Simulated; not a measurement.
AlNH$_{5}$O$_{2}$F: molecular dynamics (part 1 of 3)

The run: molecular dynamics of AlNH$_{5}$O$_{2}$F. Method and program: RKS BLYP-D4/def2-SVP.

It belongs to a series of runs on one base structure; here: dynamics from the highest image of the converged band.

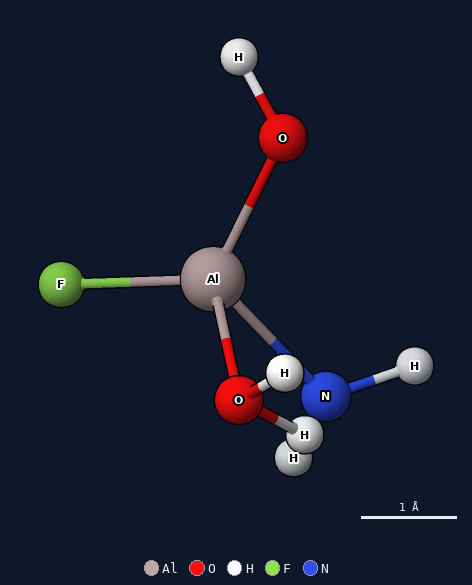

Fig. 1: The input geometry (ball-and-stick view, seen at an oblique angle). Sticks mark near contacts.

**Input file**
```yaml
crystal:
  periodic: [false, false, false]
  atoms:
    - { symbol: Al, position_ang: [-0.06204, 0.307764, 0.131332] }
    - { symbol: O, position_ang: [-0.091144, -0.013277, 2.029315] }
    - { symbol: H, position_ang: [-0.91924, -0.328647, 2.440376] }
    - { symbol: F, position_ang: [1.324487, -0.361858, -0.556272] }
    - { symbol: O, position_ang: [-1.63027, -0.042304, -0.494407] }
    - { symbol: H, position_ang: [-1.767481, -0.601848, -1.274951] }
    - { symbol: "N", position_ang: [0.131703, 2.073612, 0.812915] }
    - { symbol: H, position_ang: [1.035036, 2.55933, 0.749916] }
    - { symbol: H, position_ang: [-0.607975, 2.762333, 0.628053] }
    - { symbol: H, position_ang: [-0.044878, 1.123695, 1.946522] }
basis:
  gaussian: { orbitals: def2-SVP }
hamiltonian:
  xc: blyp
  dispersion: d4
md:
  timestep: 0.5
  n_steps: 200
  ensemble: nve
  temperature: 300.0
  initial_velocities: maxwell_boltzmann
  seed: 2364
```

Run as:
```bash
dft run input.yaml --threads 2 --pin off --max-ram 3072MiB --backend cpu --events-out ev --progress --plain --runs-dir out
```

**Log**
```
Engine: dft, x86_64-unknown-linux-gnu
Functional definition: BLYP
  parameter beta = 0.0042
  parameter a = 0.04918
  parameter b = 0.132
  parameter c = 0.2533
  parameter d = 0.349
  exchange = b88_x(beta = beta)
  correlation = lyp_c(a = a, b = b, c = c, d = d)
1089 factors; their error is unknown
mean field evaluation 1: about -14955.3604 eV, gradient 1.0e2 eV
mean field evaluation 2: about -14896.8067 eV, gradient 1.9e2 eV
mean field evaluation 4: about -14974.0135 eV, gradient 1.8e1 eV
mean field evaluation 8: about -14974.5288 eV, gradient 2.3e-1 eV
mean field evaluation 16: about -14974.4775 eV, gradient 1.6e-4 eV
mean field -14974.47746713 eV, -550.3018968516 hartree, gradient 3.2e-5 eV, S^2 0.000000; 0 other end points of the search recorded, 0 dependent functions left out
the calculation of the forces begins
reference -14974.47780382 eV, -550.3019092246 hartree; 25, 25 occupied and 74, 74 virtual orbitals, 1089 factors
md step     0: t =     0.00 fs  T =   300.0 K  F+E_penalty+E_count = -14974.84123482 eV  E_kin = 0.310224 eV  conserved = -14974.53101082 eV  (27 SCF iters)
these checks for a lower state are left out or cut short: starts, cluster_reference, orbital_swaps, neighbouring_geometries, increment
1089 factors; their error is unknown
mean field -14974.47154646 eV, -550.3016792710 hartree, gradient 8.4e-6 eV, S^2 0.000000; 0 other end points of the search recorded, 0 dependent functions left out
the calculation of the forces begins
reference -14974.47188359 eV, -550.3016916603 hartree; 25, 25 occupied and 74, 74 virtual orbitals, 1089 factors
md step     1: t =     0.50 fs  T =   294.3 K  F+E_penalty+E_count = -14974.83517933 eV  E_kin = 0.304351 eV  conserved = -14974.53082799 eV  (30 SCF iters, 3 dispersion substeps)
[... from here on the SCF iterations and repeated set-up lines of each step are left out, up to the last step ...]
md step     2: t =     1.00 fs  T =   279.3 K  F+E_penalty+E_count = -14974.81933522 eV  E_kin = 0.288855 eV  conserved = -14974.53048009 eV  (32 SCF iters, 3 dispersion substeps)
md step     3: t =     1.50 fs  T =   260.0 K  F+E_penalty+E_count = -14974.79899964 eV  E_kin = 0.268897 eV  conserved = -14974.53010305 eV  (31 SCF iters, 3 dispersion substeps)
md step     4: t =     2.00 fs  T =   242.0 K  F+E_penalty+E_count = -14974.78004661 eV  E_kin = 0.250239 eV  conserved = -14974.52980784 eV  (31 SCF iters, 3 dispersion substeps)
md step     5: t =     2.50 fs  T =   229.6 K  F+E_penalty+E_count = -14974.76713449 eV  E_kin = 0.237471 eV  conserved = -14974.52966355 eV  (32 SCF iters, 3 dispersion substeps)
md step     6: t =     3.00 fs  T =   225.2 K  F+E_penalty+E_count = -14974.76255521 eV  E_kin = 0.232857 eV  conserved = -14974.52969785 eV  (30 SCF iters, 3 dispersion substeps)
md step     7: t =     3.50 fs  T =   228.1 K  F+E_penalty+E_count = -14974.76576737 eV  E_kin = 0.235868 eV  conserved = -14974.52989916 eV  (32 SCF iters, 3 dispersion substeps)
md step     8: t =     4.00 fs  T =   235.4 K  F+E_penalty+E_count = -14974.77359516 eV  E_kin = 0.243380 eV  conserved = -14974.53021550 eV  (31 SCF iters, 3 dispersion substeps)
md step     9: t =     4.50 fs  T =   242.3 K  F+E_penalty+E_count = -14974.78109859 eV  E_kin = 0.250545 eV  conserved = -14974.53055344 eV  (32 SCF iters, 3 dispersion substeps)
md step    10: t =     5.00 fs  T =   244.0 K  F+E_penalty+E_count = -14974.78310285 eV  E_kin = 0.252316 eV  conserved = -14974.53078640 eV  (32 SCF iters, 3 dispersion substeps)
md step    11: t =     5.50 fs  T =   237.3 K  F+E_penalty+E_count = -14974.77619945 eV  E_kin = 0.245410 eV  conserved = -14974.53078956 eV  (30 SCF iters, 3 dispersion substeps)
md step    12: t =     6.00 fs  T =   222.5 K  F+E_penalty+E_count = -14974.76063178 eV  E_kin = 0.230125 eV  conserved = -14974.53050707 eV  (30 SCF iters, 3 dispersion substeps)
md step    13: t =     6.50 fs  T =   204.0 K  F+E_penalty+E_count = -14974.74102581 eV  E_kin = 0.211001 eV  conserved = -14974.53002523 eV  (30 SCF iters, 3 dispersion substeps)
md step    14: t =     7.00 fs  T =   188.9 K  F+E_penalty+E_count = -14974.72493576 eV  E_kin = 0.195358 eV  conserved = -14974.52957785 eV  (30 SCF iters, 3 dispersion substeps)
md step    15: t =     7.50 fs  T =   183.6 K  F+E_penalty+E_count = -14974.71924476 eV  E_kin = 0.189819 eV  conserved = -14974.52942568 eV  (31 SCF iters, 3 dispersion substeps)
md step    16: t =     8.00 fs  T =   190.1 K  F+E_penalty+E_count = -14974.72626872 eV  E_kin = 0.196598 eV  conserved = -14974.52967028 eV  (31 SCF iters, 3 dispersion substeps)
md step    17: t =     8.50 fs  T =   205.1 K  F+E_penalty+E_count = -14974.74226058 eV  E_kin = 0.212089 eV  conserved = -14974.53017174 eV  (29 SCF iters, 3 dispersion substeps)
md step    18: t =     9.00 fs  T =   221.3 K  F+E_penalty+E_count = -14974.75948488 eV  E_kin = 0.228828 eV  conserved = -14974.53065639 eV  (32 SCF iters, 3 dispersion substeps)
md step    19: t =     9.50 fs  T =   231.5 K  F+E_penalty+E_count = -14974.77032326 eV  E_kin = 0.239419 eV  conserved = -14974.53090463 eV  (32 SCF iters, 3 dispersion substeps)
md step    20: t =    10.00 fs  T =   231.9 K  F+E_penalty+E_count = -14974.77067499 eV  E_kin = 0.239820 eV  conserved = -14974.53085496 eV  (32 SCF iters, 3 dispersion substeps)
md step    21: t =    10.50 fs  T =   222.9 K  F+E_penalty+E_count = -14974.76103613 eV  E_kin = 0.230453 eV  conserved = -14974.53058288 eV  (31 SCF iters, 3 dispersion substeps)
md step    22: t =    11.00 fs  T =   208.1 K  F+E_penalty+E_count = -14974.74545521 eV  E_kin = 0.215232 eV  conserved = -14974.53022286 eV  (31 SCF iters, 3 dispersion substeps)
md step    23: t =    11.50 fs  T =   193.0 K  F+E_penalty+E_count = -14974.72949009 eV  E_kin = 0.199589 eV  conserved = -14974.52990152 eV  (32 SCF iters, 3 dispersion substeps)
md step    24: t =    12.00 fs  T =   182.3 K  F+E_penalty+E_count = -14974.71819715 eV  E_kin = 0.188490 eV  conserved = -14974.52970694 eV  (30 SCF iters, 3 dispersion substeps)
md step    25: t =    12.50 fs  T =   178.9 K  F+E_penalty+E_count = -14974.71468770 eV  E_kin = 0.185005 eV  conserved = -14974.52968250 eV  (30 SCF iters, 3 dispersion substeps)
md step    26: t =    13.00 fs  T =   183.3 K  F+E_penalty+E_count = -14974.71939426 eV  E_kin = 0.189563 eV  conserved = -14974.52983091 eV  (31 SCF iters, 3 dispersion substeps)
md step    27: t =    13.50 fs  T =   193.3 K  F+E_penalty+E_count = -14974.73001876 eV  E_kin = 0.199902 eV  conserved = -14974.53011675 eV  (31 SCF iters, 3 dispersion substeps)
md step    28: t =    14.00 fs  T =   204.7 K  F+E_penalty+E_count = -14974.74212664 eV  E_kin = 0.211661 eV  conserved = -14974.53046552 eV  (30 SCF iters, 3 dispersion substeps)
md step    29: t =    14.50 fs  T =   212.4 K  F+E_penalty+E_count = -14974.75037943 eV  E_kin = 0.219614 eV  conserved = -14974.53076545 eV  (29 SCF iters, 3 dispersion substeps)
md step    30: t =    15.00 fs  T =   212.2 K  F+E_penalty+E_count = -14974.75033403 eV  E_kin = 0.219448 eV  conserved = -14974.53088570 eV  (29 SCF iters, 3 dispersion substeps)
md step    31: t =    15.50 fs  T =   202.8 K  F+E_penalty+E_count = -14974.74046575 eV  E_kin = 0.209738 eV  conserved = -14974.53072736 eV  (30 SCF iters, 3 dispersion substeps)
md step    32: t =    16.00 fs  T =   186.9 K  F+E_penalty+E_count = -14974.72359353 eV  E_kin = 0.193291 eV  conserved = -14974.53030221 eV  (30 SCF iters, 3 dispersion substeps)
md step    33: t =    16.50 fs  T =   170.9 K  F+E_penalty+E_count = -14974.70653906 eV  E_kin = 0.176753 eV  conserved = -14974.52978617 eV  (29 SCF iters, 3 dispersion substeps)
md step    34: t =    17.00 fs  T =   162.3 K  F+E_penalty+E_count = -14974.69733417 eV  E_kin = 0.167872 eV  conserved = -14974.52946181 eV  (30 SCF iters, 3 dispersion substeps)
md step    35: t =    17.50 fs  T =   165.8 K  F+E_penalty+E_count = -14974.70094904 eV  E_kin = 0.171413 eV  conserved = -14974.52953634 eV  (30 SCF iters, 3 dispersion substeps)
md step    36: t =    18.00 fs  T =   180.1 K  F+E_penalty+E_count = -14974.71622339 eV  E_kin = 0.186245 eV  conserved = -14974.52997862 eV  (30 SCF iters, 3 dispersion substeps)
md step    37: t =    18.50 fs  T =   199.0 K  F+E_penalty+E_count = -14974.73633866 eV  E_kin = 0.205799 eV  conserved = -14974.53053990 eV  (28 SCF iters, 3 dispersion substeps)
md step    38: t =    19.00 fs  T =   214.3 K  F+E_penalty+E_count = -14974.75252762 eV  E_kin = 0.221589 eV  conserved = -14974.53093861 eV  (30 SCF iters, 3 dispersion substeps)
md step    39: t =    19.50 fs  T =   219.8 K  F+E_penalty+E_count = -14974.75836197 eV  E_kin = 0.227334 eV  conserved = -14974.53102792 eV  (30 SCF iters, 3 dispersion substeps)
md step    40: t =    20.00 fs  T =   214.0 K  F+E_penalty+E_count = -14974.75211757 eV  E_kin = 0.221289 eV  conserved = -14974.53082896 eV  (30 SCF iters, 3 dispersion substeps)
md step    41: t =    20.50 fs  T =   199.3 K  F+E_penalty+E_count = -14974.73660078 eV  E_kin = 0.206137 eV  conserved = -14974.53046400 eV  (30 SCF iters, 3 dispersion substeps)
md step    42: t =    21.00 fs  T =   181.1 K  F+E_penalty+E_count = -14974.71734226 eV  E_kin = 0.187267 eV  conserved = -14974.53007522 eV  (31 SCF iters, 3 dispersion substeps)
md step    43: t =    21.50 fs  T =   165.0 K  F+E_penalty+E_count = -14974.70037874 eV  E_kin = 0.170603 eV  conserved = -14974.52977595 eV  (30 SCF iters, 3 dispersion substeps)
md step    44: t =    22.00 fs  T =   155.5 K  F+E_penalty+E_count = -14974.69041842 eV  E_kin = 0.160783 eV  conserved = -14974.52963566 eV  (30 SCF iters, 3 dispersion substeps)
md step    45: t =    22.50 fs  T =   154.7 K  F+E_penalty+E_count = -14974.68968411 eV  E_kin = 0.160003 eV  conserved = -14974.52968160 eV  (30 SCF iters, 3 dispersion substeps)
md step    46: t =    23.00 fs  T =   162.0 K  F+E_penalty+E_count = -14974.69745061 eV  E_kin = 0.167548 eV  conserved = -14974.52990285 eV  (30 SCF iters, 3 dispersion substeps)
md step    47: t =    23.50 fs  T =   174.1 K  F+E_penalty+E_count = -14974.71023224 eV  E_kin = 0.179983 eV  conserved = -14974.53024966 eV  (31 SCF iters, 3 dispersion substeps)
md step    48: t =    24.00 fs  T =   185.7 K  F+E_penalty+E_count = -14974.72262503 eV  E_kin = 0.191996 eV  conserved = -14974.53062941 eV  (31 SCF iters, 3 dispersion substeps)
md step    49: t =    24.50 fs  T =   191.4 K  F+E_penalty+E_count = -14974.72883059 eV  E_kin = 0.197920 eV  conserved = -14974.53091084 eV  (29 SCF iters, 3 dispersion substeps)
md step    50: t =    25.00 fs  T =   187.4 K  F+E_penalty+E_count = -14974.72473661 eV  E_kin = 0.193781 eV  conserved = -14974.53095591 eV  (30 SCF iters, 3 dispersion substeps)
md step    51: t =    25.50 fs  T =   173.4 K  F+E_penalty+E_count = -14974.71000621 eV  E_kin = 0.179316 eV  conserved = -14974.53069054 eV  (30 SCF iters, 3 dispersion substeps)
md step    52: t =    26.00 fs  T =   153.7 K  F+E_penalty+E_count = -14974.68908130 eV  E_kin = 0.158894 eV  conserved = -14974.53018770 eV  (30 SCF iters, 3 dispersion substeps)
md step    53: t =    26.50 fs  T =   135.6 K  F+E_penalty+E_count = -14974.66991687 eV  E_kin = 0.140234 eV  conserved = -14974.52968308 eV  (30 SCF iters, 3 dispersion substeps)
md step    54: t =    27.00 fs  T =   126.6 K  F+E_penalty+E_count = -14974.66033821 eV  E_kin = 0.130883 eV  conserved = -14974.52945502 eV  (30 SCF iters, 3 dispersion substeps)
md step    55: t =    27.50 fs  T =   129.8 K  F+E_penalty+E_count = -14974.66386768 eV  E_kin = 0.134239 eV  conserved = -14974.52962869 eV  (31 SCF iters, 3 dispersion substeps)
md step    56: t =    28.00 fs  T =   142.9 K  F+E_penalty+E_count = -14974.67785881 eV  E_kin = 0.147774 eV  conserved = -14974.53008453 eV  (29 SCF iters, 3 dispersion substeps)
md step    57: t =    28.50 fs  T =   159.3 K  F+E_penalty+E_count = -14974.69525236 eV  E_kin = 0.164691 eV  conserved = -14974.53056171 eV  (31 SCF iters, 3 dispersion substeps)
md step    58: t =    29.00 fs  T =   171.8 K  F+E_penalty+E_count = -14974.70849020 eV  E_kin = 0.177648 eV  conserved = -14974.53084236 eV  (30 SCF iters, 3 dispersion substeps)
md step    59: t =    29.50 fs  T =   176.0 K  F+E_penalty+E_count = -14974.71290022 eV  E_kin = 0.182046 eV  conserved = -14974.53085373 eV  (31 SCF iters, 3 dispersion substeps)
md step    60: t =    30.00 fs  T =   171.5 K  F+E_penalty+E_count = -14974.70795746 eV  E_kin = 0.177307 eV  conserved = -14974.53065040 eV  (31 SCF iters, 3 dispersion substeps)
md step    61: t =    30.50 fs  T =   160.7 K  F+E_penalty+E_count = -14974.69656556 eV  E_kin = 0.166221 eV  conserved = -14974.53034441 eV  (30 SCF iters, 3 dispersion substeps)
md step    62: t =    31.00 fs  T =   148.3 K  F+E_penalty+E_count = -14974.68336064 eV  E_kin = 0.153314 eV  conserved = -14974.53004705 eV  (30 SCF iters, 3 dispersion substeps)
md step    63: t =    31.50 fs  T =   138.4 K  F+E_penalty+E_count = -14974.67294594 eV  E_kin = 0.143104 eV  conserved = -14974.52984145 eV  (30 SCF iters, 3 dispersion substeps)
md step    64: t =    32.00 fs  T =   134.2 K  F+E_penalty+E_count = -14974.66852993 eV  E_kin = 0.138753 eV  conserved = -14974.52977707 eV  (30 SCF iters, 3 dispersion substeps)
md step    65: t =    32.50 fs  T =   136.6 K  F+E_penalty+E_count = -14974.67110351 eV  E_kin = 0.141233 eV  conserved = -14974.52987062 eV  (30 SCF iters, 3 dispersion substeps)
md step    66: t =    33.00 fs  T =   144.1 K  F+E_penalty+E_count = -14974.67916692 eV  E_kin = 0.149062 eV  conserved = -14974.53010497 eV  (31 SCF iters, 3 dispersion substeps)
md step    67: t =    33.50 fs  T =   153.4 K  F+E_penalty+E_count = -14974.68903550 eV  E_kin = 0.158613 eV  conserved = -14974.53042233 eV  (31 SCF iters, 3 dispersion substeps)
md step    68: t =    34.00 fs  T =   159.6 K  F+E_penalty+E_count = -14974.69580835 eV  E_kin = 0.165088 eV  conserved = -14974.53072000 eV  (30 SCF iters, 3 dispersion substeps)
md step    69: t =    34.50 fs  T =   158.7 K  F+E_penalty+E_count = -14974.69502068 eV  E_kin = 0.164155 eV  conserved = -14974.53086589 eV  (30 SCF iters, 3 dispersion substeps)
md step    70: t =    35.00 fs  T =   148.9 K  F+E_penalty+E_count = -14974.68468106 eV  E_kin = 0.153929 eV  conserved = -14974.53075194 eV  (30 SCF iters, 3 dispersion substeps)
md step    71: t =    35.50 fs  T =   132.0 K  F+E_penalty+E_count = -14974.66683859 eV  E_kin = 0.136461 eV  conserved = -14974.53037791 eV  (30 SCF iters, 3 dispersion substeps)
md step    72: t =    36.00 fs  T =   113.7 K  F+E_penalty+E_count = -14974.64744474 eV  E_kin = 0.117539 eV  conserved = -14974.52990579 eV  (30 SCF iters, 3 dispersion substeps)
md step    73: t =    36.50 fs  T =   100.8 K  F+E_penalty+E_count = -14974.63381094 eV  E_kin = 0.104214 eV  conserved = -14974.52959734 eV  (31 SCF iters, 3 dispersion substeps)
md step    74: t =    37.00 fs  T =    97.7 K  F+E_penalty+E_count = -14974.63066991 eV  E_kin = 0.101032 eV  conserved = -14974.52963831 eV  (30 SCF iters, 3 dispersion substeps)
md step    75: t =    37.50 fs  T =   103.9 K  F+E_penalty+E_count = -14974.63742249 eV  E_kin = 0.107429 eV  conserved = -14974.52999339 eV  (30 SCF iters, 3 dispersion substeps)
md step    76: t =    38.00 fs  T =   114.3 K  F+E_penalty+E_count = -14974.64864563 eV  E_kin = 0.118207 eV  conserved = -14974.53043853 eV  (29 SCF iters, 3 dispersion substeps)
md step    77: t =    38.50 fs  T =   122.5 K  F+E_penalty+E_count = -14974.65740900 eV  E_kin = 0.126675 eV  conserved = -14974.53073384 eV  (30 SCF iters, 3 dispersion substeps)
md step    78: t =    39.00 fs  T =   123.9 K  F+E_penalty+E_count = -14974.65893442 eV  E_kin = 0.128170 eV  conserved = -14974.53076403 eV  (30 SCF iters, 3 dispersion substeps)
md step    79: t =    39.50 fs  T =   117.9 K  F+E_penalty+E_count = -14974.65246233 eV  E_kin = 0.121901 eV  conserved = -14974.53056140 eV  (31 SCF iters, 3 dispersion substeps)
md step    80: t =    40.00 fs  T =   107.0 K  F+E_penalty+E_count = -14974.64088979 eV  E_kin = 0.110648 eV  conserved = -14974.53024200 eV  (31 SCF iters, 3 dispersion substeps)
md step    81: t =    40.50 fs  T =    95.9 K  F+E_penalty+E_count = -14974.62905185 eV  E_kin = 0.099120 eV  conserved = -14974.52993198 eV  (30 SCF iters, 3 dispersion substeps)
md step    82: t =    41.00 fs  T =    89.0 K  F+E_penalty+E_count = -14974.62175522 eV  E_kin = 0.092031 eV  conserved = -14974.52972449 eV  (31 SCF iters, 3 dispersion substeps)
md step    83: t =    41.50 fs  T =    89.5 K  F+E_penalty+E_count = -14974.62226739 eV  E_kin = 0.092599 eV  conserved = -14974.52966840 eV  (31 SCF iters, 3 dispersion substeps)
md step    84: t =    42.00 fs  T =    98.4 K  F+E_penalty+E_count = -14974.63148538 eV  E_kin = 0.101711 eV  conserved = -14974.52977470 eV  (29 SCF iters, 3 dispersion substeps)
md step    85: t =    42.50 fs  T =   113.8 K  F+E_penalty+E_count = -14974.64773121 eV  E_kin = 0.117708 eV  conserved = -14974.53002350 eV  (30 SCF iters, 3 dispersion substeps)
md step    86: t =    43.00 fs  T =   132.2 K  F+E_penalty+E_count = -14974.66708769 eV  E_kin = 0.136727 eV  conserved = -14974.53036114 eV  (31 SCF iters, 3 dispersion substeps)
md step    87: t =    43.50 fs  T =   148.5 K  F+E_penalty+E_count = -14974.68429056 eV  E_kin = 0.153594 eV  conserved = -14974.53069695 eV  (31 SCF iters, 3 dispersion substeps)
md step    88: t =    44.00 fs  T =   157.9 K  F+E_penalty+E_count = -14974.69421575 eV  E_kin = 0.163308 eV  conserved = -14974.53090774 eV  (30 SCF iters, 3 dispersion substeps)
md step    89: t =    44.50 fs  T =   157.6 K  F+E_penalty+E_count = -14974.69381286 eV  E_kin = 0.162936 eV  conserved = -14974.53087637 eV  (31 SCF iters, 3 dispersion substeps)
md step    90: t =    45.00 fs  T =   148.2 K  F+E_penalty+E_count = -14974.68385022 eV  E_kin = 0.153285 eV  conserved = -14974.53056475 eV  (31 SCF iters, 3 dispersion substeps)
md step    91: t =    45.50 fs  T =   134.7 K  F+E_penalty+E_count = -14974.66937076 eV  E_kin = 0.139290 eV  conserved = -14974.53008057 eV  (29 SCF iters, 3 dispersion substeps)
md step    92: t =    46.00 fs  T =   124.0 K  F+E_penalty+E_count = -14974.65793604 eV  E_kin = 0.128275 eV  conserved = -14974.52966098 eV  (30 SCF iters, 3 dispersion substeps)
md step    93: t =    46.50 fs  T =   122.3 K  F+E_penalty+E_count = -14974.65600428 eV  E_kin = 0.126466 eV  conserved = -14974.52953795 eV  (29 SCF iters, 3 dispersion substeps)
md step    94: t =    47.00 fs  T =   131.2 K  F+E_penalty+E_count = -14974.66545780 eV  E_kin = 0.135681 eV  conserved = -14974.52977634 eV  (30 SCF iters, 3 dispersion substeps)
md step    95: t =    47.50 fs  T =   147.4 K  F+E_penalty+E_count = -14974.68262630 eV  E_kin = 0.152393 eV  conserved = -14974.53023286 eV  (31 SCF iters, 3 dispersion substeps)
md step    96: t =    48.00 fs  T =   164.1 K  F+E_penalty+E_count = -14974.70040904 eV  E_kin = 0.169740 eV  conserved = -14974.53066880 eV  (29 SCF iters, 3 dispersion substeps)
md step    97: t =    48.50 fs  T =   175.0 K  F+E_penalty+E_count = -14974.71189197 eV  E_kin = 0.180993 eV  conserved = -14974.53089888 eV  (30 SCF iters, 3 dispersion substeps)
md step    98: t =    49.00 fs  T =   176.4 K  F+E_penalty+E_count = -14974.71325628 eV  E_kin = 0.182394 eV  conserved = -14974.53086214 eV  (30 SCF iters, 3 dispersion substeps)
md step    99: t =    49.50 fs  T =   168.5 K  F+E_penalty+E_count = -14974.70483568 eV  E_kin = 0.174230 eV  conserved = -14974.53060561 eV  (31 SCF iters, 3 dispersion substeps)
md step   100: t =    50.00 fs  T =   155.0 K  F+E_penalty+E_count = -14974.69047330 eV  E_kin = 0.160239 eV  conserved = -14974.53023423 eV  (30 SCF iters, 3 dispersion substeps)
md step   101: t =    50.50 fs  T =   141.2 K  F+E_penalty+E_count = -14974.67589922 eV  E_kin = 0.146030 eV  conserved = -14974.52986947 eV  (30 SCF iters, 3 dispersion substeps)
md step   102: t =    51.00 fs  T =   132.6 K  F+E_penalty+E_count = -14974.66679223 eV  E_kin = 0.137169 eV  conserved = -14974.52962314 eV  (30 SCF iters, 3 dispersion substeps)
```

Timing: the BLYP-D4/def2-SVP dynamics run behind this (10 atoms in its input) needed 2.8 min of wall time on 2 threads of Intel Xeon 6975P-C (Granite Rapids), with a peak memory of 0.15 GiB. The host was shared, so the time is rough. The program was a development build.
